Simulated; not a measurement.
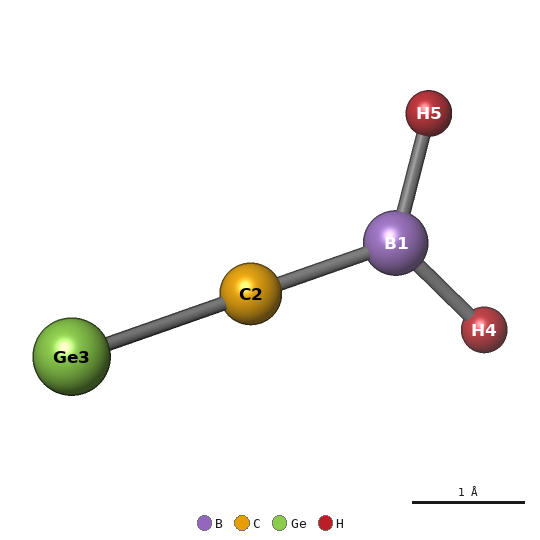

The view is orthographic, and the bar gives the scale. Charge 0, doublet. The geometry was computed by an optimisation with PBE0-D4/def2-TZVP. No frequency run is at hand to confirm it as a minimum.

Give an XYZ file in the frame of the picture: x to the right, y up, z towards the viewer, origin at the mean of the atomic positions.

```xyz
5
CH2BGe
B    0.62   0.22  -0.22
C   -0.68  -0.24   0.23
Ge  -2.28  -0.80   0.79
H    1.42  -0.56  -0.67
H    0.92   1.38  -0.14
```

The PBE0-D4/def2-TZVP run behind this (5 atoms in its input) needed 12 s on 2 threads of Intel Xeon Platinum 8581C. The host was shared with other jobs. The program was a development build.
